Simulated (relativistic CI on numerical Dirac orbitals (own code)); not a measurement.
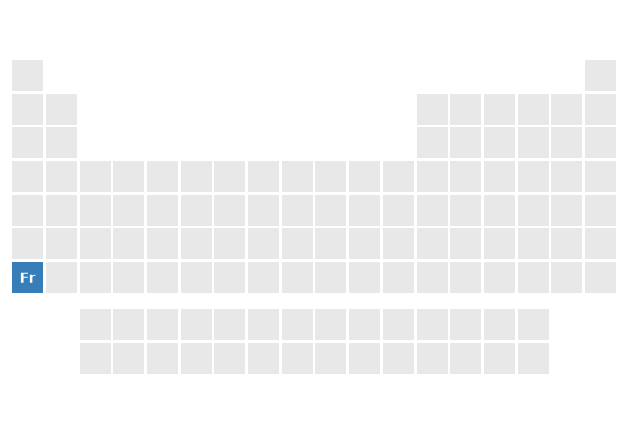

**Figure 1.** The place of francium in the periodic table.

**Fr: relativistic CI calculation**

- system: Fr.
- method: Dirac-Coulomb-Breit CI, KLI orbitals optimised for each configuration, model QED (radiative potential, 1s self-energy scaled to tabulated hydrogen-like ionisation energies), numerical settings as typed (relativistic CI on numerical Dirac orbitals, in-house)

**The input**
```
atom Fr  Z=87  charge=0  electrons=87
nucleus A=223  rms_radius_fm=5.6951
hamiltonian dirac-coulomb  breit=on  qed=on  c_scale=1
orbitals kli  potential=per-configuration
slater_scale 1
correlation none
mixing on
grid step=0.0125 r_max=323.6
scf mixing=0.4 start=green max_iterations=2 tolerance=2e-08 node_fill=0.05
configurations
  [Rn] 7s
end
```

The run was one of a batch that the task file lists, launched with:
```bash
python <driver script> task.json out
```

The program writes its results to a structured record and prints no log; tables and figures of this report are taken from that record.

**Outcome**

| quantity | value |
| --- | --- |
| outcome | not converged |
| hardware | 1 CPU thread, shared host |

**What went wrong**

One thing in this input was made wrong on purpose: iterations. The run did not meet its convergence test, so its last values are not results. Caveats: SCF of 1s2 2s2 2p6 3s2 3p6 3d10 4s2 4p6 4d10 4f14 5s2 5p6 5d10 6s2 6p6 7s did not converge.
